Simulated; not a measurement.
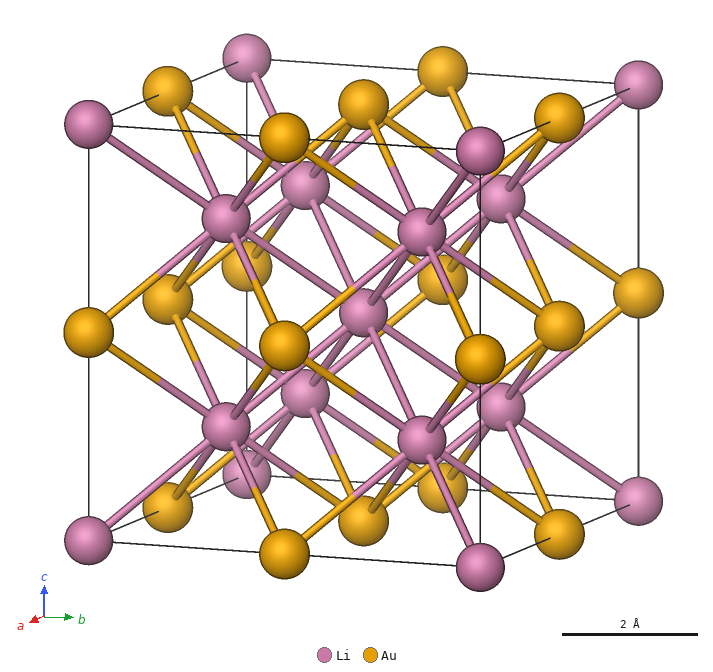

Shown here is a ball-and-stick view of the crystal, taken slightly off an axis. The frame is the conventional unit cell; atoms at its boundary are shown with their periodic copies.

Li5Au3, space group Im-3m (No. 229), a = 6.266 Å, b = 6.266 Å, c = 6.266 Å, α = 90.00°, β = 90.00°, γ = 90.00°. Origin of the cell: a structure type filled with these elements by a generator (whether the compound takes this form wasn't checked). Earlier steps of the study may have refined or changed the cell and positions. It went into a calculation with the program.

This one geometry was computed with an electronic-structure code (DFT, plane waves, PAW) at four levels of theory: PBE, PBE with spin-orbit coupling, r2SCAN and LDA.

**Which level gives the highest pressure at this volume, and what does that say about its equilibrium volume?**

Highest: PBE (0.0 GPa), which points to the largest equilibrium volume. Lowest, with the smallest volume: LDA (-5.0 GPa). Levels within 0.5 GPa of each other can't be told apart.

**How does the band gap change with the level of theory?**

All levels give a metal.

**Collect the results in a table.**

| level | cutoff (eV) | k-mesh of the run's cell | gap (eV) | pressure (GPa) |
| --- | --- | --- | --- | --- |
| PBE | 420 | 8×8×8 | metal | 0.0 |
| PBE with spin-orbit coupling | 420 | 8×8×8 | metal | -0.7 |
| r2SCAN | 500 | 8×8×8 | metal | -1.2 |
| LDA | 420 | 8×8×8 | metal | -5.0 |

Gaps are taken on the k-mesh, the band path or extra points of each run.

Wall-clock times with 8 atoms in the input: LDA single point, 25 s; PBE single point, 26 s; r2SCAN single point, 36 s; PBE single point with spin-orbit coupling, 58 s. They ran on 4 threads of Arm Neoverse V2. Launch command: `dft run input.yaml --threads 4 --pin off --max-ram 8192MiB --backend cpu --events-out ev --progress --plain --runs-dir out`. Each time covers all that its run computed. The hosts were shared, and the program was a development build.
